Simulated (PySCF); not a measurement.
# Frequency calculation of GaH$_{5}$S

GaH$_{5}$S, computed with PBE0-D3(BJ)/def2-TZVPD harmonic vibrations by differences of gradients, gas phase (PySCF 2.14.0).

The geometry comes from this level: PBE0-D3(BJ)/def2-TZVPD.

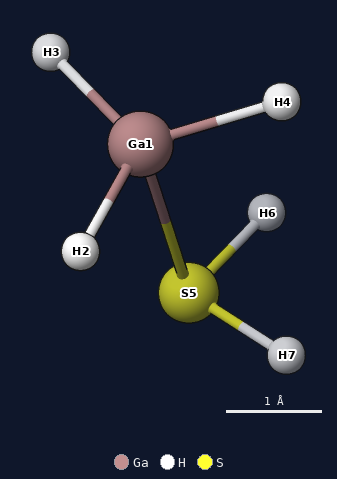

**Figure 1.** The input geometry (ball-and-stick view, seen at a tilt; atoms are numbered from 1 in the order of the input). Sticks mark near contacts. Bond lengths as drawn: Ga–H 1.57 to 1.58 Å, Ga–S 2.61 Å and H–S 1.34 Å.

## Input file
```
{"job": {"kind": "irdft", "xc": "PBE0", "basis": "def2-TZVPD", "disp": "d3bj", "grid": 3}, "charge": 0, "multiplicity": 1, "parts": [{"atoms": "0-3", "charge": 0, "multiplicity": 1}, {"atoms": "4-6", "charge": 0, "multiplicity": 1}]}
Ga     0.284509    -0.040491     0.256577
H     -0.903582    -0.272027     1.262535
H      0.500811    -1.051448    -0.929553
H      0.929790     1.394649     0.159561
S      2.100766    -1.098645     1.797805
H      3.167156    -0.637822     1.122945
H      2.155128    -0.094737     2.689073
```

The first line tells a small driver script what to run in PySCF; the rest is the geometry in Å.

Hardware: 1 CPU thread, shared host.

Launched with:
```bash
OMP_NUM_THREADS=1 python <driver script> task.json out
```

## Log
```
coarse grid: 26096 points
cycle   1  E = -2325.6039499908  dE = -6.247e-01  |g| = 6.816e-01  |ddm| = 1.832e+00
cycle   2  E = -2325.5889326000  dE =  1.502e-02  |g| = 8.652e-01  |ddm| = 8.102e-01
cycle   3  E = -2325.6450954230  dE = -5.616e-02  |g| = 2.934e-02  |ddm| = 4.294e-01
cycle   4  E = -2325.6453187288  dE = -2.233e-04  |g| = 1.093e-02  |ddm| = 3.708e-02
cycle   5  E = -2325.6453536012  dE = -3.487e-05  |g| = 2.035e-03  |ddm| = 9.785e-03
cycle   6  E = -2325.6453547265  dE = -1.125e-06  |g| = 6.187e-04  |ddm| = 2.508e-03
final grid: 88824 points
cycle   7  E = -2325.6453524259  dE = -3.309e-08  |g| = 6.476e-04  |ddm| = 2.032e-03
cycle   8  E = -2325.6453524216  dE =  4.317e-09  |g| = 7.071e-04  |ddm| = 1.191e-03
cycle   9  E = -2325.6453525301  dE = -1.085e-07  |g| = 7.028e-05  |ddm| = 5.746e-04
cycle  10  E = -2325.6453525306  dE = -5.284e-10  |g| = 9.630e-06  |ddm| = 4.389e-05
```

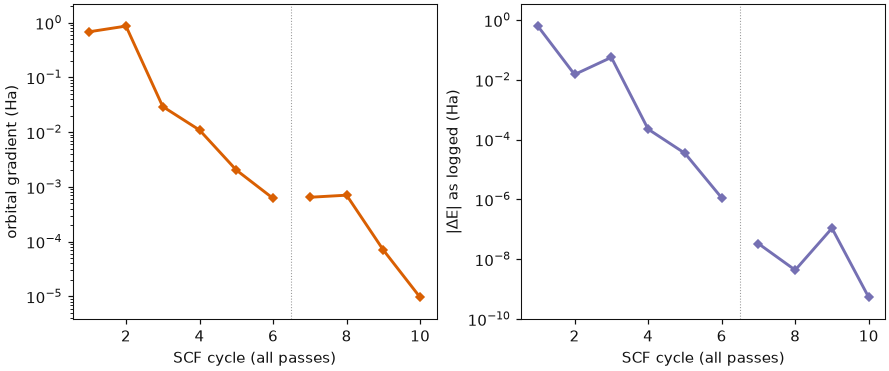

**Figure 2.** Convergence of the self-consistent field: orbital gradient and size of the energy change against the SCF cycle. The dotted line marks the change from a coarse to the final integration grid. The first 6 cycles use a coarse grid, the final grid takes over at cycle 7, and the field converges after 10 cycles in all.

```
converged SCF energy = -2325.6453525306

mode    cm-1     km/mol
  1     112.7      7.17
  2     172.5     13.22
  3     292.8      9.05
  4     321.3      9.99
  5     504.7      8.01
  6     555.1      1.55
  7     716.3    336.51
  8     743.7    124.98
  9     746.3    124.14
 10    1200.0      0.31
 11    1930.0    253.37
 12    1941.9    264.47
 13    1949.3     48.28
 14    2712.8      6.76
 15    2727.0      8.49
```

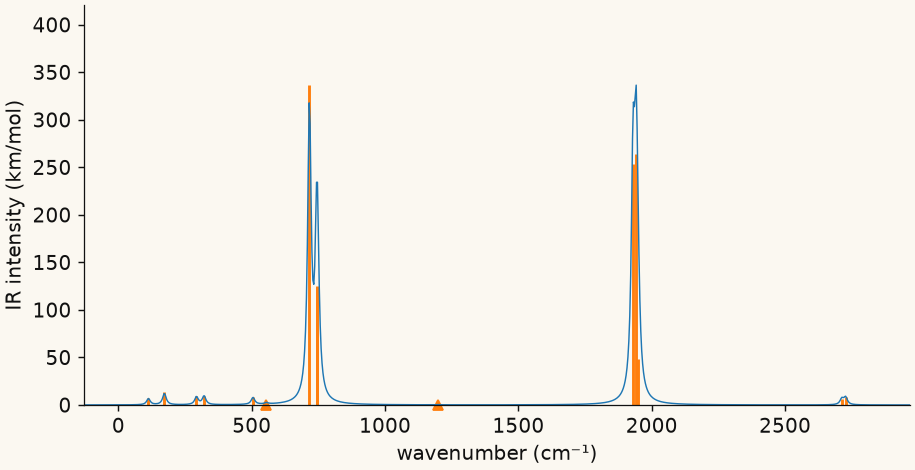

**Figure 3.** Harmonic infrared spectrum, unscaled: sticks (degenerate modes added up, dark ones marked on the axis) with a Lorentzian envelope of 16 cm⁻¹ full width, scaled to the tallest stick. 15 modes from 113 to 2727 cm⁻¹, none imaginary. The strongest line is at 716 cm⁻¹ (337 km/mol). All modes, in cm⁻¹ (km/mol): 113 (7.2), 172 (13.2), 293 (9.1), 321 (10.0), 505 (8.0), 555 (1.6), 716 (337), 744 (125), 746 (124), 1200 (0.3), 1930 (253), 1942 (264), 1949 (48), 2713 (6.8), 2727 (8.5).

## Key numbers

- outcome: converged
- total energy: −2325.645353 hartree
- wall time: 10 min
- peak memory: 0.73 GiB

Hardware used: one thread of Arm Neoverse N1. The machine was shared with other jobs.
